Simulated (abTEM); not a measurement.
# Diffracted beams against thickness: PtTe₂ along [210]

PtTe₂ in the trigonal space group P3̄m1, with a = 4.080 Å and c = 5.392 Å. A parallel beam of 200 keV electrons enters along [210]; the intensities behind ever thicker crystals come from a multislice simulation (abTEM) with the atoms at rest. Each diffracted beam stands for itself alone; its equivalents by symmetry are as strong.

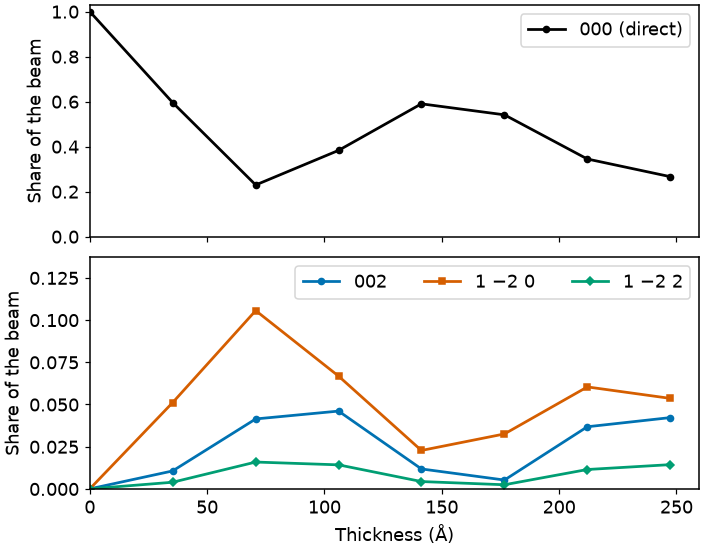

The direct beam falls to 23 % near 71 Å and is back at 59 % near 141 Å. Electrons scatter so strongly that those in the diffracted beams are scattered back again; in thick crystals intensity swings to and fro between the beams. The strongest diffracted beam, 1 −2 0, reaches 10.6 % at 71 Å. The potential includes the change by bonding. With free atoms instead, the largest difference among the thicknesses shown is on 000 at 106 Å: 38.2 instead of 38.3 %.

Run time: 18 s on 1 thread of Intel Xeon at 2.80GHz (Skylake/Cascade Lake), shared host (abTEM, diffraction pattern, Te2Pt).
